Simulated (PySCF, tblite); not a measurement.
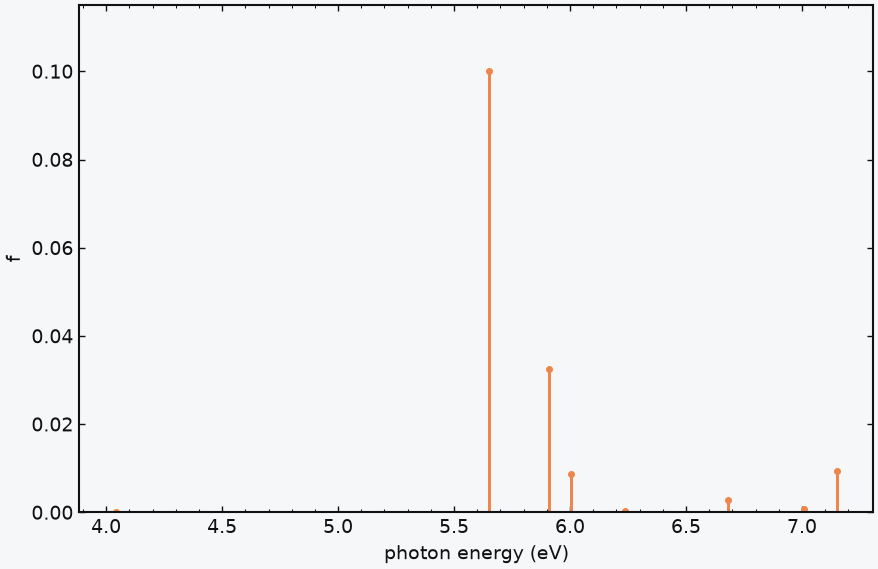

Computed absorption of C₅H₅BCl₂O, SMILES O=C1CC=C1CB(Cl)Cl. Vertical TDDFT excitations, CAM-B3LYP/def2-SVPD in PySCF 2.14.0, at a GFN2-xTB geometry (a minimum by its frequencies), gas phase. The lowest 8 singlet states are shown.

### Where is the lowest singlet, and is it bright?

S1 lies at 4.04 eV (307 nm) with f = 0.000, mainly HOMO → LUMO (64 %); it is dark or nearly so.

### Does any vertical transition fall in the visible?

No singlet lies below 3.1 eV (beyond 400 nm), so at this level no vertical transition falls in the visible.

Known limits of this run: the tight-binding geometry is rougher than a DFT one and adds to the error; one conformer of a flexible molecule; core orbitals are frozen in the response.

Time and hardware (inputs of 14 atoms): 75 s, on one thread of Arm Neoverse V1. The hosts were shared, so the times are rough.
